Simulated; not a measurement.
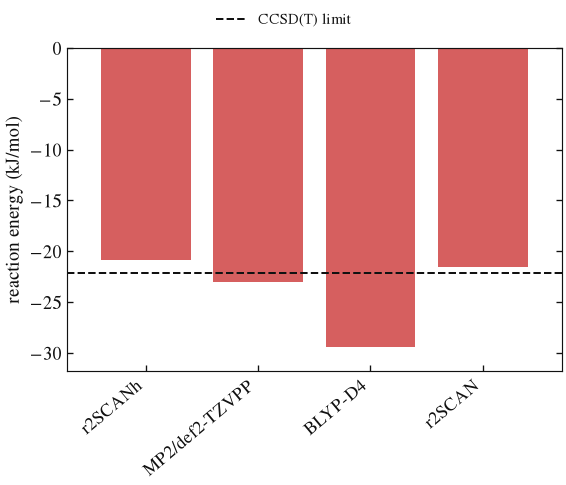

Electronic reaction energy of C₃F₈O (FC(F)(F)OC(F)(F)C(F)(F)F) + CH₄S (CS) → C₂H₃F₃S (CSC(F)(F)F) + C₂HF₅O (FC(F)OC(F)(F)F) (SMILES in brackets) at several levels (functionals in def2-TZVPP unless a basis is named), isolated molecules at PBE0-D4 triple-zeta geometries, minima by their frequencies, no zero-point or thermal terms. The line is frozen-core CCSD(T) at the basis limit (MP2 extrapolated from triple and quadruple zeta, plus CCSD(T) less MP2 in a smaller set). No dispersion term is added to r2SCANh and r2SCAN. The distance of MP2/def2-TZVPP to the limit includes basis error. The limit lies 4.3 kJ/mol from CCSD(T)/def2-TZVPP, so the line itself is uncertain by a part of that.

> Which level comes closest to the line (CCSD(T) limit), and which misses most?

Closest r2SCAN (−21.5 kJ/mol), against −22.1 kJ/mol; farthest BLYP-D4 (−29.4 kJ/mol).

> What range do the values span, the line included?

From −29.4 kJ/mol (BLYP-D4) to −20.9 kJ/mol (r2SCANh).

Note: one conformer of each flexible molecule.
